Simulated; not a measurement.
Run report: AlNH$_{2}$Cl, geometry relaxation

- system: AlNH$_{2}$Cl, multiplicity 2, SMILES [NH2][Al][Cl]
- method: wB97X-V/def2-SVP, UKS

The geometry comes from this level: PBE0-D4/def2-TZVP. Figures and captions count atoms from 1; the log counts them from 0 in places.

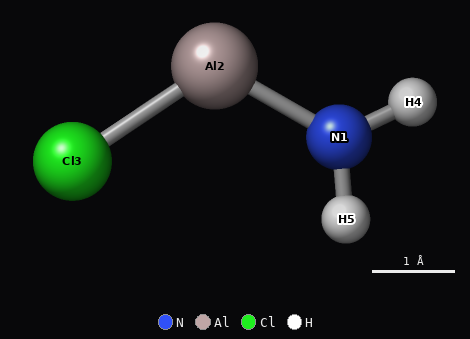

Figure 1. The input geometry (ball-and-stick view, seen on its broad side; atoms are numbered from 1 in the order of the input). Sticks mark near contacts. Bond lengths as drawn: Al–Cl 2.12 Å, Al–N 1.76 Å and H–N 1.01 Å.

Key numbers

- outcome: converged
- total energy: −758.252638 hartree
- basis functions: 60
- largest force: 0.003 eV/Å
- ⟨S²⟩: 0.751
- SCF solution under orbital rotations: stable
- dipole moment: 2.50 D
- hardware: 1 thread of AMD EPYC (Zen 3), 32 GiB of memory available, shared host
- wall time: 73 s
- peak memory: 0.25 GiB

Input file
```yaml
basis:
  gaussian:
    orbitals: def2-SVP
crystal:
  periodic: [false, false, false]
  atoms:
    - symbol: "N"
      position_ang: [-0.549400, 0.461700, -0.232000]
    - symbol: Al
      position_ang: [0.402600, -0.291600, 1.049100]
    - symbol: Cl
      position_ang: [1.907000, -1.649700, 0.440800]
    - symbol: H
      position_ang: [-1.293600, 1.123300, -0.083500]
    - symbol: H
      position_ang: [-0.416600, 0.282700, -1.215900]
relax: {}
hamiltonian:
  xc: {name: wB97X-V}
magnetization:
  spin_polarized: true
  initial_magnetization: 1
```

Launch command:
```bash
dft run in.yaml --threads 1 --pin off --max-ram 3480MiB --events-out events.jsonl --progress --plain --runs-dir runs
```

Output
```
The last accepted step is kept in runs//last_step.txt (removed where the run ends without a failure and the disk answers)
Functional definition: wB97X-V
  name "wB97X-V"
  parameter omega = 0.3/bohr
  parameter cx = 0.167
  parameter cx1 = 0.603
  parameter cx2 = 1.194
  parameter css0 = 0.556
  parameter css1 = -0.257
  parameter cos0 = 1.219
  parameter cos1 = -1.850
  parameter b = 6.0
  parameter c = 0.01
  exchange = spin_sum(e_x_unif_sr(omega)*poly(b97_u_x, 1 - cx, cx1, cx2)) + cx*exact_x_sr(omega) + exact_x_lr(omega)
  correlation = spin_sum(e_c_pw_same_spin*poly(b97_u_same, css0, css1))
      + integral(e_c_pw_opposite_spin*poly(b97_u_opposite, cos0, cos1)) + vv10(b, c)
608 factors; integrals over basis functions are off by at most 3.0e-4 eV
189 factors; integrals over basis functions are off by at most 7.6e-7 eV
mean field evaluation 1: about -20628.3210 eV, gradient 3.2e1 eV
mean field evaluation 2: about -20628.3219 eV, gradient 3.3e1 eV
mean field evaluation 4: about -20633.0772 eV, gradient 1.0e0 eV
mean field evaluation 8: about -20633.1005 eV, gradient 2.8e-2 eV
mean field evaluation 16: about -20633.1005 eV, gradient 7.2e-5 eV
mean field -20633.10048988 eV, -758.2524573854 hartree, gradient 7.2e-5 eV, S^2 0.751295; 0 other end points of the search recorded, 0 dependent functions left out
the calculation of the forces begins
reference -20633.10048955 eV, -758.2524573733 hartree; 20, 19 occupied and 40, 41 virtual orbitals, 608 factors
relax step   1: F+E_penalty+E_count = -20633.10048988 eV  Δ(F+E_penalty+E_count) = +0.000e0 eV  max|allowed force component| = 3.954e-1 eV/Å  Δτ_max = 0.0000 Å  (29 SCF iters, accepted)
these checks for a lower state are left out or cut short: starts, cluster_reference, orbital_swaps, neighbouring_geometries, increment
608 factors; integrals over basis functions are off by at most 3.1e-4 eV
189 factors; integrals over basis functions are off by at most 7.7e-7 eV
mean field -20633.10492864 eV, -758.2526205068 hartree, gradient 1.7e-5 eV, S^2 0.751316; 0 other end points of the search recorded, 0 dependent functions left out
the calculation of the forces begins
reference -20633.10492830 eV, -758.2526204942 hartree; 20, 19 occupied and 40, 41 virtual orbitals, 608 factors
relax step   2: F+E_penalty+E_count = -20633.10492864 eV  Δ(F+E_penalty+E_count) = -4.439e-3 eV  max|allowed force component| = 8.696e-2 eV/Å  Δτ_max = 0.0073 Å  (29 SCF iters, accepted)
these checks for a lower state are left out or cut short: starts, cluster_reference, orbital_swaps, neighbouring_geometries, increment
608 factors; integrals over basis functions are off by at most 3.2e-4 eV
189 factors; integrals over basis functions are off by at most 7.7e-7 eV
mean field -20633.10535658 eV, -758.2526362333 hartree, gradient 1.3e-5 eV, S^2 0.751325; 0 other end points of the search recorded, 0 dependent functions left out
the calculation of the forces begins
reference -20633.10535623 eV, -758.2526362205 hartree; 20, 19 occupied and 40, 41 virtual orbitals, 608 factors
relax step   3: F+E_penalty+E_count = -20633.10535658 eV  Δ(F+E_penalty+E_count) = -4.279e-4 eV  max|allowed force component| = 1.609e-2 eV/Å  Δτ_max = 0.0037 Å  (29 SCF iters, accepted)
these checks for a lower state are left out or cut short: starts, cluster_reference, orbital_swaps, neighbouring_geometries, increment
608 factors; integrals over basis functions are off by at most 3.2e-4 eV
189 factors; integrals over basis functions are off by at most 7.7e-7 eV
mean field evaluation 32: about -20633.1054 eV, gradient 2.6e-5 eV
mean field -20633.10535680 eV, -758.2526362414 hartree, gradient 2.6e-5 eV, S^2 0.751325; 0 other end points of the search recorded, 0 dependent functions left out
the calculation of the forces begins
reference -20633.10535645 eV, -758.2526362286 hartree; 20, 19 occupied and 40, 41 virtual orbitals, 608 factors
relax step   4: F+E_penalty+E_count = -20633.10535680 eV  Δ(F+E_penalty+E_count) = -2.200e-7 eV  max|allowed force component| = 1.604e-2 eV/Å  Δτ_max = 0.0001 Å  (21 SCF iters, accepted)
these checks for a lower state are left out or cut short: starts, cluster_reference, orbital_swaps, neighbouring_geometries, increment
608 factors; integrals over basis functions are off by at most 3.2e-4 eV
189 factors; integrals over basis functions are off by at most 7.7e-7 eV
mean field -20633.10532871 eV, -758.2526352090 hartree, gradient 1.1e-5 eV, S^2 0.751326; 0 other end points of the search recorded, 0 dependent functions left out
the calculation of the forces begins
reference -20633.10532836 eV, -758.2526351962 hartree; 20, 19 occupied and 40, 41 virtual orbitals, 608 factors
relax step   5: F+E_penalty+E_count = -20633.10532871 eV  Δ(F+E_penalty+E_count) = +2.809e-5 eV  max|allowed force component| = 1.334e-2 eV/Å  Δτ_max = 0.0075 Å  (30 SCF iters, rejected (line search))
these checks for a lower state are left out or cut short: starts, cluster_reference, orbital_swaps, neighbouring_geometries, increment
608 factors; integrals over basis functions are off by at most 3.2e-4 eV
189 factors; integrals over basis functions are off by at most 7.7e-7 eV
mean field -20633.10539469 eV, -758.2526376338 hartree, gradient 2.0e-5 eV, S^2 0.751325; 0 other end points of the search recorded, 0 dependent functions left out
the calculation of the forces begins
reference -20633.10539434 eV, -758.2526376210 hartree; 20, 19 occupied and 40, 41 virtual orbitals, 608 factors
relax step   6: F+E_penalty+E_count = -20633.10539469 eV  Δ(F+E_penalty+E_count) = -3.789e-5 eV  max|allowed force component| = 2.213e-3 eV/Å  Δτ_max = 0.0030 Å  (28 SCF iters, accepted)
```

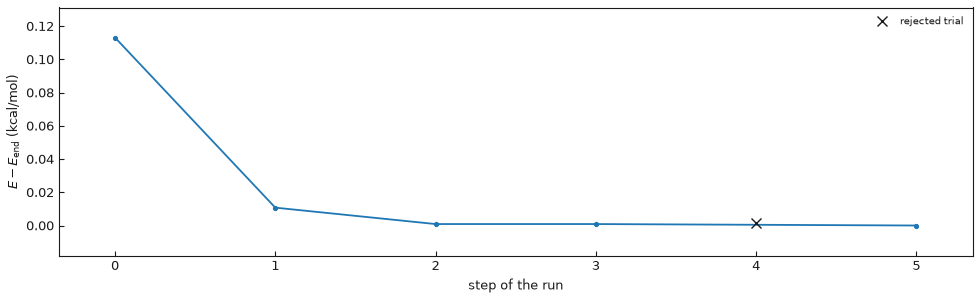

Figure 2. Progress of the relaxation, step by step (the first geometry is step 0 here and step 1 in the log). The energy falls by 0.11 kcal/mol in 5 geometry steps. Largest force component: 0.4 eV/Å at the start, 0.0022 eV/Å at the end. The line search rejected the trial step at point 4 (counted from 0) and went back. H4 moves most after the best rigid fit: 0.012 Å. By element the largest moves are H 0.012 Å, Al 0.011 Å, Cl 0.007 Å, N 0.003 Å. Distances before and after: N1–H4 1.007 → 1.015 Å, N1–Al2 1.765 → 1.773 Å, Al2–Cl3 2.116 → 2.123 Å. (Atoms are counted from 1 in the order of the input.)

```
608 factors; integrals over basis functions are off by at most 3.2e-4 eV
189 factors; integrals over basis functions are off by at most 7.7e-7 eV
mean field -20633.10539469 eV, -758.2526376338 hartree, gradient 2.0e-5 eV, S^2 0.751325; 1 other end points of the search recorded, 0 dependent functions left out
the calculation of the forces begins
reference -20633.10539434 eV, -758.2526376210 hartree; 20, 19 occupied and 40, 41 virtual orbitals, 608 factors
Total energy: -20633.10539434 eV, -758.2526376210 hartree
Atom 0 at    -0.549879     0.462296    -0.228703 Å, force     0.001652    -0.001714    -0.001934 eV/Å
Atom 1 at     0.405574    -0.293464     1.059574 Å, force    -0.001178     0.000860     0.000412 eV/Å
Atom 2 at     1.911589    -1.653983     0.437508 Å, force     0.000915    -0.000674    -0.000623 eV/Å
Atom 3 at    -1.301773     1.130099    -0.088913 Å, force    -0.001115     0.001252    -0.000069 eV/Å
Atom 4 at    -0.415511     0.281452    -1.220965 Å, force    -0.000274     0.000276     0.002213 eV/Å
Dipole moment:    -0.391081     0.340799    -0.033827 e Å
```

Trajectory as extended XYZ (Å, eV, eV/Å), 6 frames, from step=1 to step=6
```
5
Properties=species:S:1:pos:R:3:forces:R:3 step=1 energy=-20633.10049
N    -0.5494    0.4617   -0.2320    0.1560  -0.1239   0.2048
Al    0.4026   -0.2916    1.0491    0.0420  -0.0239   0.2042
Cl    1.9070   -1.6497    0.4408    0.0750  -0.0681  -0.0383
H    -1.2936    1.1233   -0.0835   -0.3032   0.2676   0.0247
H    -0.4166    0.2827   -1.2159    0.0303  -0.0517  -0.3954
5
Properties=species:S:1:pos:R:3:forces:R:3 step=2 energy=-20633.10493
N    -0.5498    0.4615   -0.2308    0.0172  -0.0120   0.0328
Al    0.4037   -0.2923    1.0550    0.0406  -0.0308   0.0805
Cl    1.9107   -1.6529    0.4396    0.0137  -0.0125  -0.0086
H    -1.2989    1.1283   -0.0842   -0.0658   0.0562  -0.0178
H    -0.4158    0.2818   -1.2212   -0.0057  -0.0009  -0.0870
5
Properties=species:S:1:pos:R:3:forces:R:3 step=3 energy=-20633.10536
N    -0.5486    0.4634   -0.2303   -0.0026  -0.0025   0.0118
Al    0.4049   -0.2935    1.0584    0.0093  -0.0067   0.0032
Cl    1.9122   -1.6544    0.4392   -0.0027   0.0024   0.0003
H    -1.3016    1.1292   -0.0860    0.0016  -0.0002  -0.0161
H    -0.4169    0.2818   -1.2227   -0.0056   0.0070   0.0008
5
Properties=species:S:1:pos:R:3:forces:R:3 step=4 energy=-20633.10536
N    -0.5486    0.4634   -0.2303   -0.0029  -0.0023   0.0118
Al    0.4049   -0.2935    1.0584    0.0094  -0.0068   0.0030
Cl    1.9121   -1.6544    0.4392   -0.0025   0.0023   0.0004
H    -1.3016    1.1292   -0.0860    0.0016  -0.0002  -0.0160
H    -0.4169    0.2818   -1.2227   -0.0055   0.0069   0.0008
5
Properties=species:S:1:pos:R:3:forces:R:3 step=5 energy=-20633.10533 accepted=F
N    -0.5535    0.4577   -0.2296    0.0058   0.0133   0.0077
Al    0.4057   -0.2932    1.0592   -0.0017  -0.0030  -0.0084
Cl    1.9127   -1.6538    0.4388   -0.0021   0.0016   0.0009
H    -1.2993    1.1322   -0.0873    0.0033  -0.0108  -0.0089
H    -0.4157    0.2834   -1.2227   -0.0053  -0.0012   0.0087
5
Properties=species:S:1:pos:R:3:forces:R:3 step=6 energy=-20633.10539
N    -0.5499    0.4623   -0.2287    0.0017  -0.0017  -0.0019
Al    0.4056   -0.2935    1.0596   -0.0012   0.0009   0.0004
Cl    1.9116   -1.6540    0.4375    0.0009  -0.0007  -0.0006
H    -1.3018    1.1301   -0.0889   -0.0011   0.0013  -0.0001
H    -0.4155    0.2815   -1.2210   -0.0003   0.0003   0.0022
```

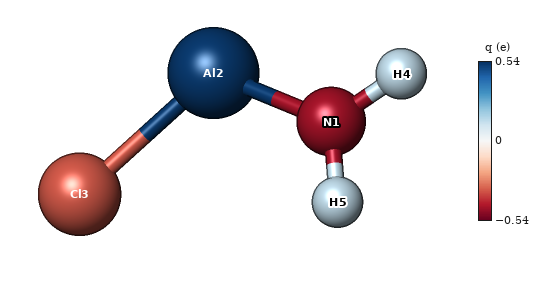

Figure 3. Mulliken charges, as the colour of each atom (ball-and-stick view, seen at a tilt; atoms are numbered from 1 in the order of the input). By element: N −0.45, Al +0.52, Cl −0.33 and H +0.13 e.
